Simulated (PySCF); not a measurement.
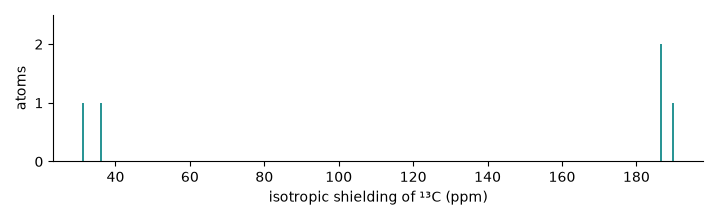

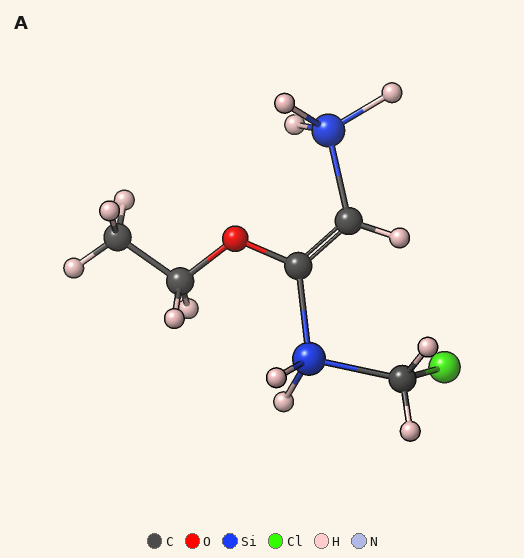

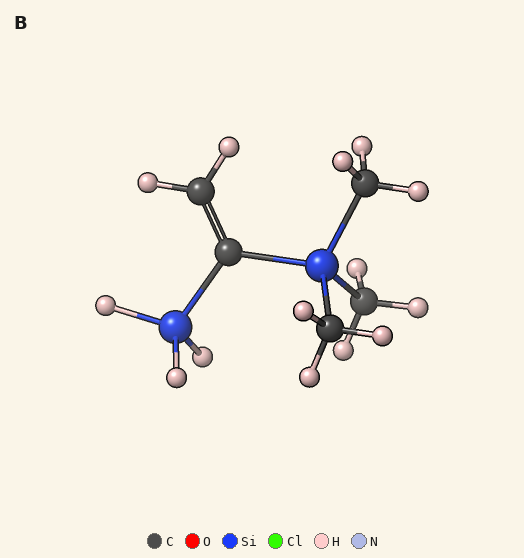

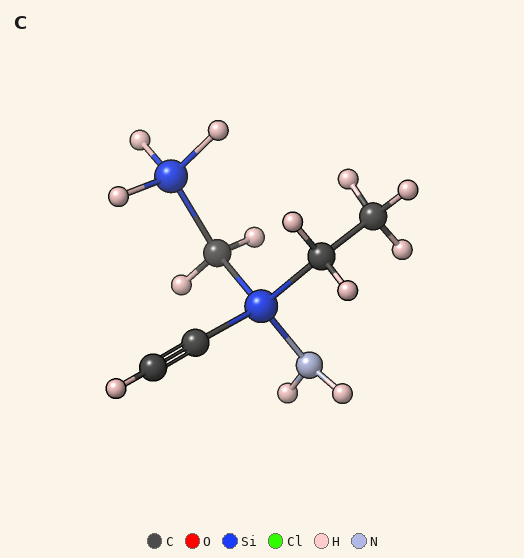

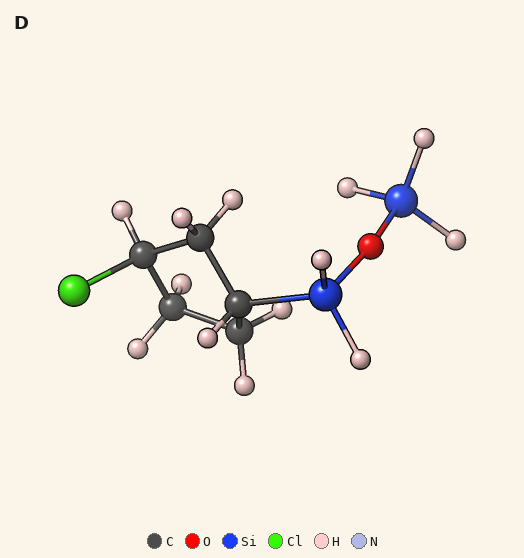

The sticks are computed shieldings of one of the molecules, for one fixed geometry (GFN2-xTB) with near-equal lines merged to their mean. Low shielding means a high chemical shift. Method: GIAO PBE0/pcSseg-1 NMR shielding, non-relativistic, gas phase (PySCF 2.14.0).

Question: Which molecule gives this pattern?

Answer: B, `C=C([SiH3])[Si](C)(C)C`. Its 5 C atoms give lines at 31.2, 36.0, 186.6 (2 atoms), 190.0 ppm.

The geometry is semi-empirical. Around Si such bond lengths and angles can be off by a tenth of an ångström or more and by several degrees, and values that hang on the shape move with them.

Cost: 4 timed runs behind this (PBE0/pcSseg-1 NMR shielding; inputs of 21 to 22 atoms) took 64 s to 1.9 min of wall time each, on one thread of Arm Neoverse N1. The hosts were shared with other jobs, which can slow a run.
